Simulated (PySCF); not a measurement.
## Electronic structure of C₆H₈O₂ (SMILES O=C(O)C1=CCCC1) in real space

Input

```
{"job": {"kind": "uv", "xc": "PBE0", "basis": "def2-SVPD", "nstates": 6, "ntriplets": 2}, "charge": 0, "multiplicity": 1}
O      2.492742     1.377620     0.696028
C      2.013349     0.540663    -0.030184
O      2.749911    -0.099114    -0.959352
C      0.612551     0.115247    -0.014955
C      0.050933    -0.819638    -0.783100
C     -1.397979    -0.996287    -0.468763
C     -1.730778     0.222787     0.409717
C     -0.377615     0.714628     0.946342
H      3.662651     0.227481    -0.927297
H      0.559120    -1.407209    -1.527369
H     -2.011658    -1.048105    -1.368763
H     -1.538309    -1.934746     0.076018
H     -2.186579     1.000169    -0.204035
H     -2.425475    -0.024471     1.209636
H     -0.179692     0.339538     1.953291
H     -0.300772     1.800381     0.981376
```

Command:

```sh
OMP_NUM_THREADS=1 python probes_run.py task.json out
```

Geometry: GFN2-xTB.

Method: PBE0/def2-SVPD, SCF density, gas phase (PySCF).

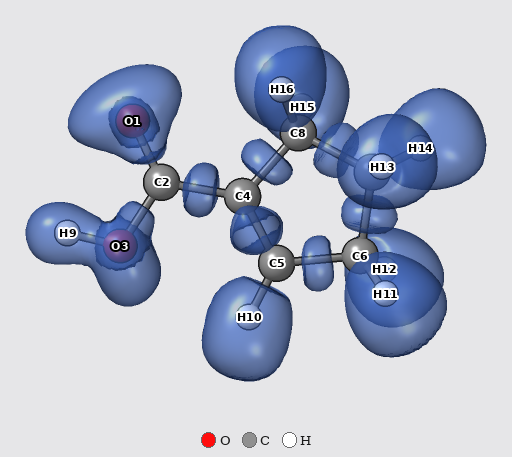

Figure 1. Isosurface of the electron localisation function at 0.75 (blue), seen across its widest extent. Only the valence region is drawn (cores and ρ < 0.01 e/Å³ removed).

Where are the electrons localised?

Answer. The ELF exceeds this value in six regions between bonded C–C atoms (shared pairs), seven regions around hydrogen nuclei, one region on O in which the atom's valence shell and bonds are merged and one joined region spread over several atoms (H, O), in which their bonds and any lone pairs are merged. Along the contacts the grid gives the following. C–O (1.21 Å): the ELF peaks at about 0.85 between the atoms: a short, multiple covalent bond. C–C (1.33 Å): the ELF peaks at about 0.90 between the atoms (a short, multiple covalent bond).

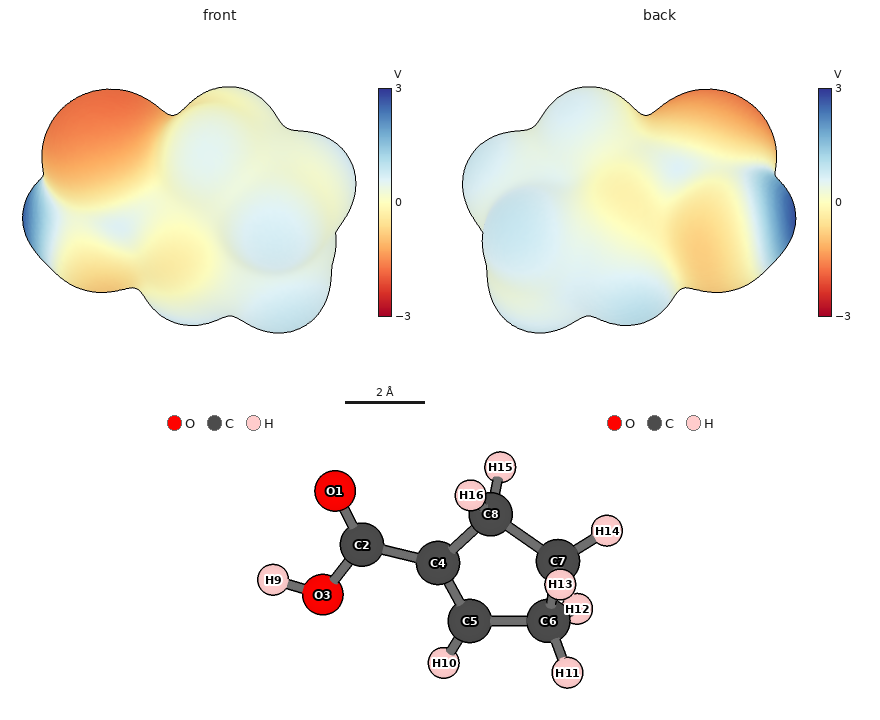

Figure 2. The electrostatic potential painted on the density surface at 0.002 e/bohr³, seen from the front and from behind; the colour scale runs from red (negative) to blue (positive). The bare structure is drawn below in the same view.

Describe the electrostatic potential map.

Answer. The most negative region (about −1.7 V) lies over O1, the most positive (about +2.6 V) over H9. O1 is a likely acceptor of a hydrogen bond.

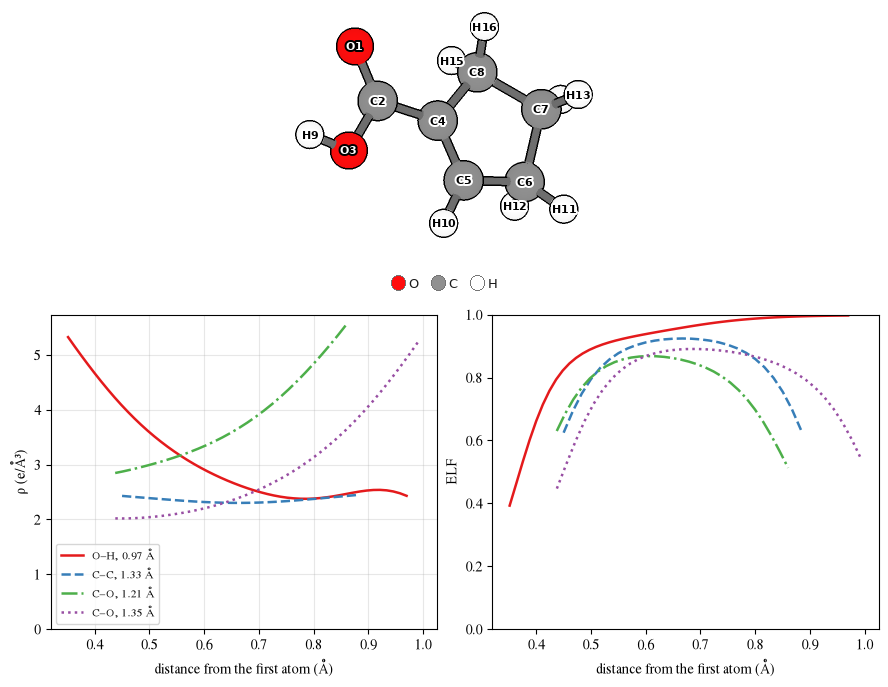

Figure 3. Total electron density and ELF along straight lines between neighbouring atoms. The curves leave out the atomic cores. The structure is drawn too.

What can be read from the curves?

Answer. O–H (0.97 Å): the density is about 3.7 e/Å³ at the midpoint; the ELF climbs to about 1 towards the hydrogen, as it does in any bond to H; a covalent bond by its length.
C–C (1.33 Å): ρ at the midpoint is about 2.3 e/Å³; the ELF peaks at about 0.90 between the atoms: a multiple bond.
C–O (1.21 Å): ρ at the midpoint is about 3.4 e/Å³; the ELF peaks at about 0.85 between the atoms: a short, multiple covalent bond.
C–O (1.35 Å): the density is about 2.4 e/Å³ at the midpoint, with its minimum of 2 e/Å³ about 0.5 Å from C; the ELF peaks at about 0.90 between the atoms: a shared but strongly polarised pair.

The TDDFT PBE0/def2-SVPD run behind this (16 atoms in its input) took 56 s (wall time) on one thread of Arm Neoverse V1, with a peak memory of 0.88 GiB. The host was shared with other jobs, which can slow a run.
